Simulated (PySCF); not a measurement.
System: AtSe (doublet).

```yaml
atoms:
  - { symbol: At, position_ang: [0.0000, 0.0000, -0.7093] }
  - { symbol: Se, position_ang: [0.0000, 0.0000, 1.8637] }
```

Core potentials replace the inner electrons of At.

The calculation used PBE0/def2-SVP, non-relativistic Hamiltonian with scalar-relativistic core potentials where named, at a bond length of 2.573 Å in PySCF.

**Predict the electron density, electron localisation function and spin density between the atoms.**

At–Se (2.57 Å): ρ at the midpoint is about 0.52 e/Å³; the ELF peaks at about 0.65 between the atoms.
The unpaired spin (1 electron) lies mostly on Se2 (about 0.8) and At1 (about 0.2), in electrons by Hirshfeld's partition.

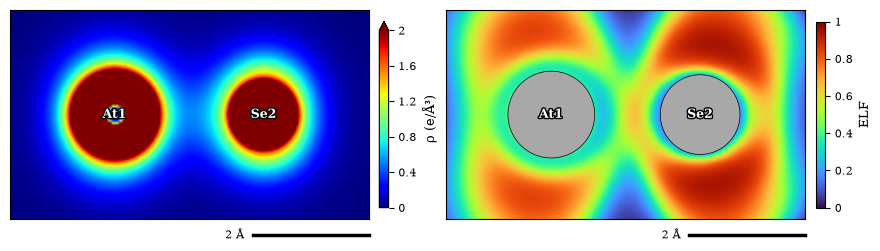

Computed electron density and electron localisation function on a plane that holds the molecular axis, in this order. Grey discs cover the atomic cores in the ELF map. 
